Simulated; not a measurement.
# SmTi2AlCo: relaxing a made-up structure

Starting from a made-up structure for SmTi2AlCo, the aim is the relaxed cell, its shortest contacts and, where a second run follows, its electronic structure.

Program: an electronic-structure code. Level of theory: DFT, PBEsol, plane-wave PAW, default files, scalar-relativistic, ferromagnetic start, cell and ions relaxed at zero pressure. Results are calculated unless marked as measured.

In doubt: a part-filled 4f shell, where there is one, can sit in one of many states, so energies may not be the lowest and differences between runs may mislead; derivatives with an open 4f shell can jump between states, which bears on forces and vibrations.

### 1. The structure

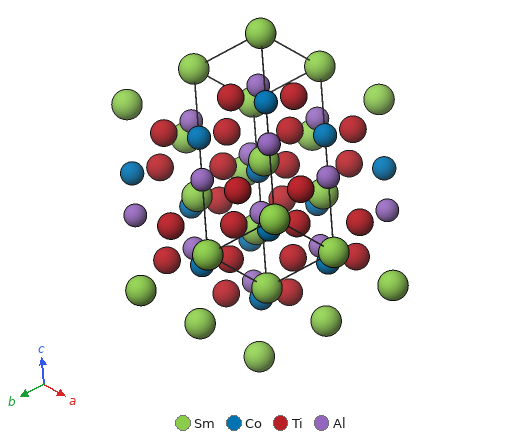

Start, viewed from a free direction; samarium green, cobalt blue, titanium red, aluminium purple. 2×2×1 cells are drawn. This picture shows the conventional cell, with its axes. Some periodic images of atoms are drawn too.

### 2. Relaxing cell and atoms

The guessed cell has no reason to be at equilibrium. It is relaxed with the atoms, within the space group of the guess.

Input file input.yaml:

```yaml
crystal:
  lattice:
    - [-2.0925, 2.0925, 5.181]
    - [2.0925, -2.0925, 5.181]
    - [2.0925, 2.0925, -5.181]
  atoms:
    - { symbol: Sm, position: [0.9972, 0.9972, 0.0], spin: 5.0 }
    - { symbol: Co, position: [0.6271, 0.6271, 0.0], spin: 2.0 }
    - { symbol: Ti, position: [0.7481, 0.2481, 0.5], spin: 1.0 }
    - { symbol: Ti, position: [0.2481, 0.7481, 0.5], spin: 1.0 }
    - { symbol: Al, position: [0.4013, 0.4013, 0.0] }
magnetization:
  spin_polarized: true
kpoints:
  mp_grid: { grid: [9, 9, 9] }
scf:
  occupations: { method: fermi_dirac, width: 0.05 }
hamiltonian:
  xc: pbesol
  pseudopotentials: { kind: paw }
relax:
  f_tol: 0.015
  max_steps: 70
  cell: {}
output:
  forces: true
  stress: true
```

Command:

```console
$ dft run input.yaml --threads 4 --pin off --max-ram 10240MiB --backend cpu --events-out ev --progress --plain --runs-dir out
```

Numbers of over 12 decimals in the logs are rounded to 6 here.

The log of the run:

```text
Warning: where an SCF of this run starts from atoms to list the orders of its open shells, Sm (site 0, from 0) starts with 5.22 μB on its 4f shell, in the place of the 5.00 μB that the deck gives it: an open f shell starts with all that it can hold by Hund's first rule. To start from spheres of the given moment, type scf.initial_density.shell_occupations: []
basis.fft_grid_basis auto: the FFT boxes are laid along the combinations [[1, 0, 1], [0, 1, 1], [0, 0, 1]] of the cell's own vectors, 4.185, 4.185 and 5.967 Å long. The dense box has 30×30×40 points. Along the cell's own vectors, as sized, it would have 40×40×40, 1.78 times as many. Of the 8 symmetry operations that the crystal satisfies within crystal.symmetry.tolerance (time reversal apart; of a slab, those that ke [...]
Engine: dft, x86_64-unknown-linux-gnu
Pseudopotentials: kind: paw
Pseudopotential: Sm, paw, valence charge 16, recommended cutoff 420 eV (normal), Sm.paw
Pseudopotential: Co, paw, valence charge 17, recommended cutoff 420 eV (normal), Co.paw
Pseudopotential: Ti, paw, valence charge 12, recommended cutoff 420 eV (normal), Ti.paw
Pseudopotential: Al, paw, valence charge 3, recommended cutoff 420 eV (normal), Al.paw
Functional definition: PBEsol
  exchange = pbesol_x
  correlation = pbesol_c
Crystal: 5 atoms, lattice volume = 90.741 Å³
Basis set: ecut = 420 eV, 1717 PW (Γ), FFT grids on a1+a3, a2+a3, a3, exchange–correlation on 60×60×80 points (8 copies of the dense FFT grid, shifted against one another)
Bands: 42, of which v1, the nominal top of the filled ones, is band 30 counted from 1 (29 counted from 0)
Symmetry: 8 space group operations
Space group: I4mm (ITA 107), of the structure as read, at distance tolerance 4.5e-5 Å
Magnetic group: BNS 107.227 (UNI 887), of the structure as read, at distance tolerance 4.5e-5 Å
k-points: 75 of 729 (time reversal used)
Non-local potential: Sm, projectors of the file, l = 0: 3, l = 1: 2, l = 2: 2, l = 3: 3
Non-local potential: Co, projectors of the file, l = 0: 3, l = 1: 2, l = 2: 3, l = 3: 1
Non-local potential: Ti, projectors of the file, l = 0: 3, l = 1: 2, l = 2: 3, l = 3: 1
Non-local potential: Al, projectors of the file, l = 0: 2, l = 1: 2, l = 2: 1
PAW form: soft (Blöchl's): semilocal exchange-correlation on the pseudo side does not see the compensation charge
PAW frozen core: Sm, regenerated for the run's functional, and the local potential with it (the file was generated under x = pbe(κ = 0.804, μ = 0.219515), c = pbe(β = 0.066725))
PAW frozen core: Co, regenerated for the run's functional, and the local potential with it (the file was generated under x = pbe(κ = 0.804, μ = 0.219515), c = pbe(β = 0.066725))
PAW frozen core: Ti, regenerated for the run's functional, and the local potential with it (the file was generated under x = pbe(κ = 0.804, μ = 0.219515), c = pbe(β = 0.066725))
PAW frozen core: Al, regenerated for the run's functional, and the local potential with it (the file was generated under x = pbe(κ = 0.804, μ = 0.219515), c = pbe(β = 0.066725))
PAW one-centre angular grid: Sm, 590 points (default); XC on 64 Gauss nodes
PAW one-centre angular grid: Co, 590 points (default); XC on 64 Gauss nodes
PAW one-centre angular grid: Ti, 590 points (default); XC on 64 Gauss nodes
PAW one-centre angular grid: Al, 110 points (default); XC on 64 Gauss nodes
Initial density: superposition of atomic densities (chi_scale 0.1, normalization cell, long waves kept (reshape's long-wave potential 0.00 eV rms))
Starting moments: Σ|m| = 9 μB on 4 of 5 sites
Initial wavefunctions: pseudopotential atomic-orbital guess
Functional: x = pbesol(κ = 0.804, μ = 0.123457), c = pbesol(β = 0.046)
SCF iter   1: F=—  HF=-18710.428572 eV  |F-HF|=—  |Δ(HF+E_count)|=         —  Δρ=7.94e-2 (↑7.94e-2 ↓2.45e-2)  dr2=7.64e0  dr2_m=9.10e-1  M=8.041 μB ∫|m|=8.072 μB  β_m=0.30  ethr=3.10e-3  ⟨swp⟩=6.0  Hψ=23728  notcnv=0
Mixer restart at iter 1: flushing history
preconditioner: auto → Kerker (q_TF=auto, 2.547 Å⁻¹)  [metal: Δε(μ)=0.002 eV  Ē_g=7.111 eV  σ=0.050 eV  W_gap=0.01  n_scr=32 (ndim 8)  ℏωp=22.7 eV  f_vac=0.000  D(μ)=13.51/eV (n_scr^D=204)]
spin=Collinear: Kerker preconditioning applied to the charge; magnetization (m = ρ↑ − ρ↓) channel mixes plain (no charge-response kernel on spin).
SCF iter   2: F=—  HF=-18708.268286 eV  |F-HF|=—  |Δ(HF+E_count)|=         —  Δρ=3.62e-2 (↑3.62e-2 ↓2.71e-2)  dr2=1.57e0  dr2_m=5.74e-1  M=7.869 μB ∫|m|=7.903 μB  β_m=0.30  ethr=3.10e-3  ⟨swp⟩=3.0  Hψ=14387  notcnv=0  defer=210
Mixer restart at iter 2: flushing history
SCF iter   3: F=—  HF=-18708.614061 eV  |F-HF|=—  |Δ(HF+E_count)|=   3.46e-1  Δρ=2.72e-2 (↑2.64e-2 ↓2.72e-2)  dr2=6.67e-1  dr2_m=4.81e-1  M=7.706 μB ∫|m|=7.743 μB  β_m=0.65  ethr=2.62e-3  ⟨swp⟩=2.2  Hψ=8781  notcnv=0  defer=344
SCF iter   4: F=—  HF=-18710.075002 eV  |F-HF|=—  |Δ(HF+E_count)|=    1.46e0  Δρ=2.22e-2 (↑1.42e-2 ↓2.22e-2)  dr2=2.65e-1  dr2_m=2.58e-1  M=7.219 μB ∫|m|=7.262 μB  β_m=0.49  ethr=1.11e-3  ⟨swp⟩=3.5  Hψ=11445  notcnv=0  defer=356
[...]
SCF iter  18: F=—  HF=-18710.388256 eV  |F-HF|=—  |Δ(HF+E_count)|=  9.86e-10  Δρ=5.00e-7 (↑5.00e-7 ↓4.07e-7)  dr2=2.56e-10  dr2_m=1.30e-10  M=6.537 μB ∫|m|=6.563 μB  β_m=0.96  ethr=2.39e-11  ⟨swp⟩=2.0  Hψ=8158  notcnv=0  defer=440
SCF iter  19: F=—  HF=-18710.388256 eV  |F-HF|=—  |Δ(HF+E_count)|=   2.13e-9  Δρ=1.06e-5 (↑1.06e-5 ↓1.03e-6)  dr2=1.28e-7  dr2_m=2.34e-8  M=6.538 μB ∫|m|=6.563 μB  β_m=0.96  ethr=1.00e-12  ⟨swp⟩=2.0  Hψ=10860  notcnv=0  defer=440
SCF iter  20: F=-18710.388256 eV  HF=-18710.388256 eV  |F-HF|=1.67e-8  |Δ(HF+E_count)|=   1.75e-9  Δρ=3.75e-6 (↑3.75e-6 ↓3.79e-7)  dr2=1.61e-8  dr2_m=2.89e-9  M=6.537 μB ∫|m|=6.563 μB  ethr=1.00e-12  ⟨swp⟩=1.8  Hψ=16077  notcnv=0
SCF 1 converged in 20 iterations: F = -18710.388256 eV  dr2 = 1.61e-8
  greatest PAW one-centre occupation: 1.000 electrons in one spin orbital (limit 2), on the Co atom at site 1 (counted from 0), in its partial waves of l = 1
relax step   1: F+E_penalty+E_count = -18710.38825619 eV  Δ(F+E_penalty+E_count) = +0.000e0 eV  max|allowed force component| = 1.614e0 eV/Å  Δτ_max = 0.0000 Å  P = +3.094 GPa  Ω = 90.741 Å³  (20 SCF iters, dr2 threshold 1.00e-7 eV, accepted)
[...]
relax step   2: F+E_penalty+E_count = -18710.70336507 eV  Δ(F+E_penalty+E_count) = -3.151e-1 eV  max|allowed force component| = 9.634e-1 eV/Å  Δτ_max = 0.0955 Å  P = -2.236 GPa  Ω = 95.845 Å³  energy of the carried Pulay correction = -1.634e-3 eV  (13 SCF iters, dr2 threshold 5.00e-7 eV, accepted)
[...]
relax step   3: F+E_penalty+E_count = -18710.75768174 eV  Δ(F+E_penalty+E_count) = -5.432e-2 eV  max|allowed force component| = 5.654e-1 eV/Å  Δτ_max = 0.1322 Å  P = +2.250 GPa  Ω = 91.802 Å³  energy of the carried Pulay correction = -3.472e-4 eV  (14 SCF iters, dr2 threshold 5.00e-7 eV, accepted)
[...]
relax step   4: F+E_penalty+E_count = -18710.80315531 eV  Δ(F+E_penalty+E_count) = -4.547e-2 eV  max|allowed force component| = 6.411e-2 eV/Å  Δτ_max = 0.0295 Å  P = -0.279 GPa  Ω = 93.854 Å³  energy of the carried Pulay correction = -1.007e-3 eV  (13 SCF iters, dr2 threshold 5.00e-7 eV, accepted)
[...]
relax step   5: F+E_penalty+E_count = -18710.80440555 eV  Δ(F+E_penalty+E_count) = -1.250e-3 eV  max|allowed force component| = 4.374e-2 eV/Å  Δτ_max = 0.0019 Å  P = -0.097 GPa  Ω = 93.617 Å³  energy of the carried Pulay correction = -9.318e-4 eV  (10 SCF iters, dr2 threshold 5.00e-7 eV, accepted)
[...]
relax step   6: F+E_penalty+E_count = -18710.80474715 eV  Δ(F+E_penalty+E_count) = -3.416e-4 eV  max|allowed force component| = 7.069e-3 eV/Å  Δτ_max = 0.0044 Å  P = -0.017 GPa  Ω = 93.504 Å³  energy of the carried Pulay correction = -8.957e-4 eV  (9 SCF iters, dr2 threshold 1.97e-7 eV, accepted)
[...]
relax step   7: F+E_penalty+E_count = -18710.80626644 eV  Δ(F+E_penalty+E_count) = -1.519e-3 eV  max|allowed force component| = 7.154e-3 eV/Å  Δτ_max = 0.0000 Å  P = +0.016 GPa  Ω = 93.504 Å³  stress off target by 3.31e-2 GPa  SCF on the basis re-selected at this cell (its energy is not comparable with the rows above)  (14 SCF iters)
basis re-selected at this cell: Δ(F+E_penalty+E_count) = -1.519e-3 eV, ΔP = +0.033 GPa vs the last step (what re-selecting the basis moved, of the pressure what is left beyond the Pulay correction that the steps carried, after the strain that the cell walked since its last selection, with what the two solves' SCF thresholds leave and, on support functions, any second-order correction that the steps lacked; it is no m [...]
SCF converged after 14 iterations
Magnetization: 6.1449 μB (33.0724 up, 26.9276 down)
Absolute magnetization: 6.2338 μB (∫|ρ↑−ρ↓|, with the PAW one-centre terms)
Spin contamination: 0.1273 ħ² per cell (⟨S²⟩ above its minimum at these occupations)
Per-site moments (μB) at R_I (Å): [(5.529593, 1.293743), (-0.023661, 0.960606), (0.075763, 0.960606), (0.075763, 0.960606), (0.00321735, 0.974311)]
Free energy (F): -18710.806266 eV
Harris-Foulkes:  -18710.806266 eV  (|F-HF|=3.27e-11)
Internal energy: -18710.706274 eV  (E = F + TS)
E sigma→0 (E₀):  -18710.756270 eV
Entropy (-TS):   -0.099993 eV (-19.999 meV/atom)
Fermi energy:    12.254874 eV
--- Per-component energies (eV) ---
  E_band       = -654.876284
  E_kinetic    = 1369.146180
  E_local      = -7725.896027  (includes V_loc(G=0)·N_el)
  E_nonlocal   = 880.087518
  E_hartree    = 3272.490322
  E_xc         = -568.759877
  E_vxc        = -672.871771  (∫ρ·V_xc dr)
  E_paw        = -10108.599466  (= ΣΔE_a)
  E_vpaw       = -1050.322853  (= ΣTr[D̂ρ^β])
  E_aug_tail   = 0.000266  (compensation charges beyond the density's cutoff)
  E_ewald      = -5830.173274
  E_core_change = 0.998085  (= ΣΔE_core)
  E_smearing   = -0.099993  (= −TS)
  E_closure    = -0.000000  (closes the sum)
  Σ components = -18710.806266   (vs F -18710.806266, Δ=0.00e0)
--- Forces (eV/Å), atoms counted from 1 ---
  atom   1  Sm     0.00000000    -0.00000000     0.00210706
  atom   2  Co     0.00000000    -0.00000000     0.00328132
  atom   3  Ti     0.00000000     0.00000000     0.00088211
  atom   4  Ti    -0.00000000     0.00000000     0.00088211
  atom   5  Al    -0.00000000     0.00000000    -0.00715444
  max |Σ_I F_I| component: 1.85e-6 eV/Å
--- Stress (GPa, compression-positive) ---
        0.033060       0.000000      -0.000000
        0.000000       0.033060       0.000000
       -0.000000       0.000000      -0.018205
  P = ⅓ Tr σ = 0.0160 GPa (0.160 kbar)
--- Relaxed structure (6 steps of the walk, 6 accepted, 1 SCFs on fresh bases) ---
  F+E_penalty+E_count = -18710.80626644 eV   max|allowed force component| = 7.154e-3 eV/Å   (the final SCF, on the basis selected at the relaxed cell)
  cell:  # Å, volume = 93.5038 Å³
    - [-2.151144, 2.151144, 5.051612]
    - [2.151144, -2.151144, 5.051612]
    - [2.151144, 2.151144, -5.051612]
  atoms:
    - { symbol: Sm, position: [0.989174, 0.989174, 0] }
    - { symbol: Co, position: [0.647459, 0.647459, 0] }
    - { symbol: Ti, position: [0.735746, 0.235746, 0.5] }
    - { symbol: Ti, position: [0.235746, 0.735746, 0.5] }
    - { symbol: Al, position: [0.413676, 0.413676, 0] }
```

Run time: 2 min. Hardware: 4 threads of Intel Xeon Platinum 8488C (Sapphire Rapids), shared host; peak memory 0.83 GiB; 7.7 min of CPU time.

The steps of the relaxation:

| step | energy less that of the first step (eV) | largest force component (eV/Å) | pressure (GPa) | volume (Å³) |
| --- | --- | --- | --- | --- |
| 1 | 0.0000 | 1.6136 | 3.09 | 90.74 |
| 2 | -0.3151 | 0.9634 | -2.24 | 95.85 |
| 3 | -0.3694 | 0.5654 | 2.25 | 91.80 |
| 4 | -0.4149 | 0.0641 | -0.28 | 93.85 |
| 5 | -0.4162 | 0.0437 | -0.10 | 93.62 |
| 6 | -0.4165 | 0.0071 | -0.02 | 93.50 |
| 7* | -0.4180 | 0.0072 | 0.02 | 93.50 |

Relaxation steps marked * repeat the geometry before them on a plane-wave basis chosen anew for their cell, so energy and pressure can jump there.

The run keeps the 8 symmetry operations that it works with, so distortions that break them were not tested.

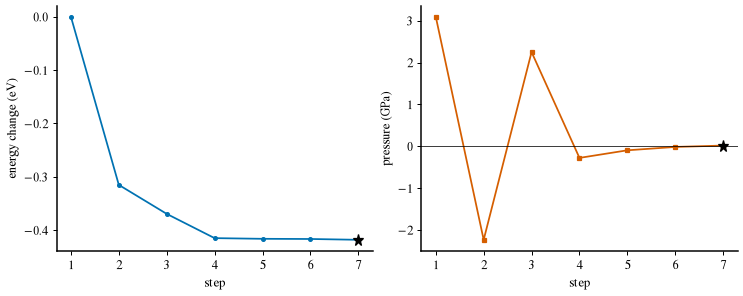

Energy and pressure along the relaxation. Stars mark steps on a basis chosen anew.

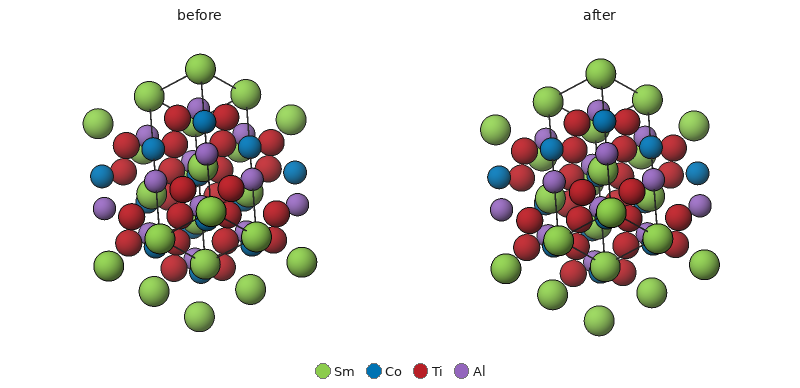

The structure before and after the relaxation, drawn at the same scale.

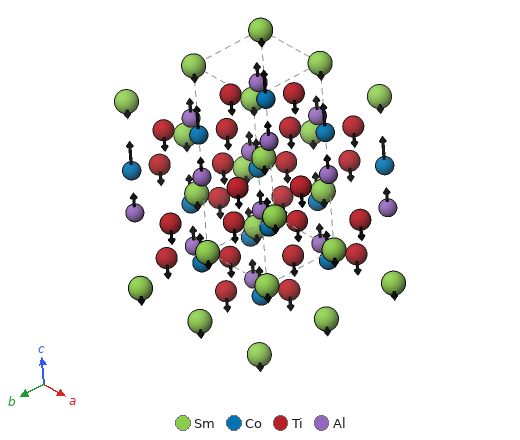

Displacements in the relaxation, exaggerated, measured against the changing cell; the longest in the cell stands for 0.21 Å. 2×2×1 conventional cells are drawn. Some periodic images of atoms are drawn too.

| conventional cell, symmetrised | before | after | change |
| --- | --- | --- | --- |
| a (Å) | 4.185 | 4.302 | +2.8 % |
| b (Å) | 4.185 | 4.302 | +2.8 % |
| c (Å) | 10.362 | 10.103 | -2.5 % |
| volume (Å³/atom) | 18.15 | 18.70 | +3.0 % |

The atoms that moved most (Å, as changes of fractional coordinates times the final cell):

| atom | dx | dy | dz | length |
| --- | --- | --- | --- | --- |
| Co2 | 0.000 | 0.000 | 0.206 | 0.206 |
| Al5 | 0.000 | 0.000 | 0.125 | 0.125 |
| Ti4 | 0.000 | 0.000 | -0.125 | 0.125 |
| Ti3 | 0.000 | 0.000 | -0.125 | 0.125 |
| Sm1 | 0.000 | 0.000 | -0.081 | 0.081 |

The relaxed structure:

```
Sm Co Ti Al
1.0
    -2.15114    2.15114    5.05161
     2.15114   -2.15114    5.05161
     2.15114    2.15114   -5.05161
Sm Co Ti Al
1 1 2 1
Direct
  0.98917 0.98917 0.00000
  0.64746 0.64746 0.00000
  0.73575 0.23575 0.50000
  0.23575 0.73575 0.50000
  0.41368 0.41368 0.00000
```

Numbers from this step:

```yaml
free_energy: -18710.8063 eV
energy_at_zero_smearing: -18710.7563 eV
smearing_term_ts: 0.09999 eV
fermi_energy: 12.25 eV
magnetization: 6.145 μB
absolute_magnetization: 6.234 μB
site_moments: 5.530, -0.02366, 0.07576, 0.07576, 0.003217 μB
electrons: 60
symmetry_operations: 8
pressure: 0.01597 GPa
```

Site moment by atom:

| atom | site moment (μB) |
| --- | --- |
| Sm1 | 5.53 |
| Co2 | -0.02 |
| Ti3 | 0.08 |
| Ti4 | 0.08 |
| Al5 | 0.00 |

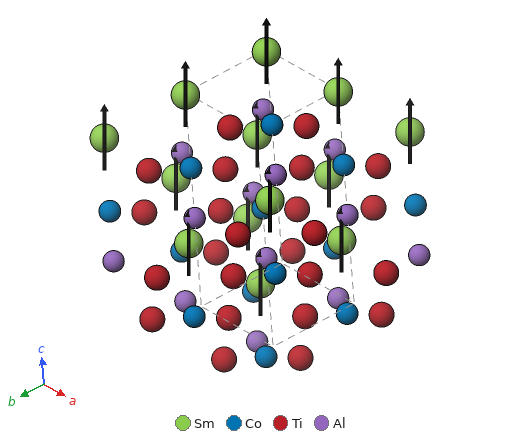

Site moment as arrows, the longest 5.53 μB. Up and down stand for the sign. Arrows give size and sign along the axis of quantisation, drawn up and down the page. 2×2×1 conventional cells are drawn. Some periodic images of atoms are drawn too.

Shortest distances by pair of elements, guess and relaxed (not always the same contact):

| pair | guess (Å) | relaxed (Å) |
| --- | --- | --- |
| Co–Ti | 2.439 | 2.329 |
| Al–Co | 2.340 | 2.362 |
| Al–Ti | 2.627 | 2.803 |
| Ti–Ti | 2.959 | 3.042 |
| Al–Sm | 3.122 | 3.136 |

The relaxation ends with a largest force component of 0.0072 eV/Å and a pressure of 0.02 GPa.

### 3. Summary of results

* space group, relaxed: I4mm
* conventional cell: a = 4.302, b = 4.302, c = 10.103 Å; α = 90.0°, β = 90.0°, γ = 90.0°
* volume per atom: 18.70 Å³ (guess 18.15)
* total moment: 6.14 μB in the cell of 5 atoms

In words: SmTi2AlCo relaxes to I4mm with a = 4.302, b = 4.302 and c = 10.103 Å. The guessed volume was 3 % too small. The space group I4mm was held in the relaxation, so the end point is a stationary structure within it and may be a saddle against distortions or other arrangements. The input starts from parallel moments, and no other start was typed. The f shell may be open and has no Hubbard U, so its place in energy and the volume are uncertain. The electronic state may lie above the lowest one. Mesh and cutoff weren't tested. Spin-orbit coupling is left out, which can matter for elements this heavy. No dispersion term is used, so weakly bound directions may come out too long. Nothing here tests whether the compound is stable against decomposition.

[Logs are printed without paths, hosts, clocks, repeated set-up lines and the standing remarks that a program may print on its own settings, such as how far it seeks lower states.]

[Hosts, paths, dates, database ids (printed as entryN), source tags and the programs' standing remarks are cut or masked in the printed files.]
